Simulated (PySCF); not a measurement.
## Single-point calculation, with input and output: SiH₃OF

SiH₃OF, SMILES O[SiH2]F, computed with B3LYP/def2-TZVPP, RKS, dispersion D4 (PySCF 2.14.0).

The geometry was optimised with PBE0-D4/def2-TZVP.

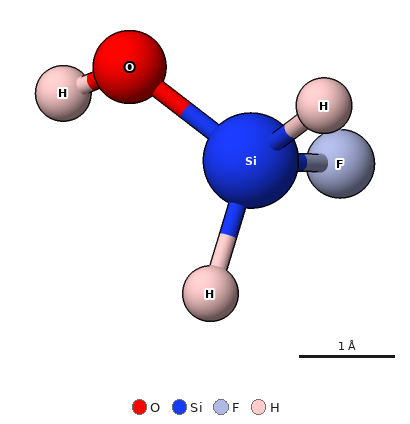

Figure 1. The input geometry (ball-and-stick view, seen at a tilt). Bond lengths as drawn: F–Si 1.60 Å, H–O 0.96 Å, H–Si 1.47 to 1.48 Å and O–Si 1.63 Å.

## Key numbers

```csv
quantity,value
outcome,converged
total energy,−466.595844 hartree
dispersion energy,−0.004462 hartree
basis functions,146
HOMO,−9.13 eV
LUMO,0.03 eV
dipole moment,1.60 D
hardware,"1 thread of Arm Neoverse V2, 24 GiB of memory available, shared host"
wall time,26 s
peak memory,0.95 GiB
```

## Input (run.py)
```python
from pyscf import gto, dft

mol = gto.M(
    atom=[
    ('O', (-0.866145, -0.197864, -0.927596)),
    ('Si', (0.362079, 0.013824, 0.122409)),
    ('F', (0.166656, -0.895130, 1.419903)),
    ('H', (-1.727911, 0.162016, -0.714174)),
    ('H', (1.583808, -0.431538, -0.572070)),
    ('H', (0.429271, 1.411307, 0.610067)),
],
    max_memory=1860,
    spin=0,
    basis='def2-tzvpp',
    verbose=3,
)

myscf = dft.RKS(mol)
myscf.xc = 'b3lyp'
myscf.grids.level = 5
myscf.conv_tol = 1e-10
myscf.disp = 'd4'
myscf.kernel()
if not myscf.converged:
    myscf = myscf.newton().run(myscf.mo_coeff, myscf.mo_occ)

e_tot = myscf.e_tot
print(f'total energy: {e_tot:.8f} hartree')
```

Launch command:
```bash
OMP_NUM_THREADS=1 python run.py
```

## Log
```
converged SCF energy = -466.595844339593
total energy: -466.59584434 hartree
```

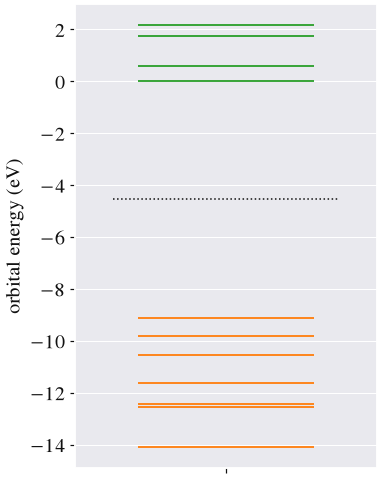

Figure 2. Orbital energies near the frontier; the dotted line parts filled from empty levels, and levels within 0.02 eV of each other stand side by side. Highest filled −9.13 eV, lowest empty 0.03 eV, 9.16 eV apart.
